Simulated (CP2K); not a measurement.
# Silacyclobutane: bond lengths and angles

Silacyclobutane (C₃H₈Si), its geometry optimised with PBE in CP2K. Hydrogen atoms carry no label.

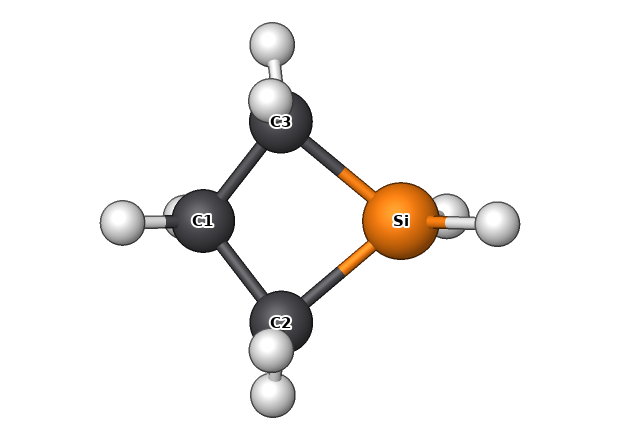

The atoms other than hydrogen don't lie in one plane. Among the bonds without hydrogen the shortest is a C–C bond with 1.566 Å, the longest a Si–C bond with 1.891 Å.

| bond | length (Å) |
| --- | --- |
| C1–C2 | 1.567 |
| C1–C3 | 1.566 |
| C2–Si | 1.890 |
| Si–C3 | 1.891 |

| angle | degrees |
| --- | --- |
| C2–C1–C3 | 100.7 |
| C1–C2–Si | 86.3 |
| C2–Si–C3 | 79.3 |
| C1–C3–Si | 86.3 |

Measured cost: 3.3 min on 2 threads of Arm Neoverse V1, shared host (CP2K, relaxation, PBE, C3H8Si, 12 atoms, basis TZV2P-MOLOPT).
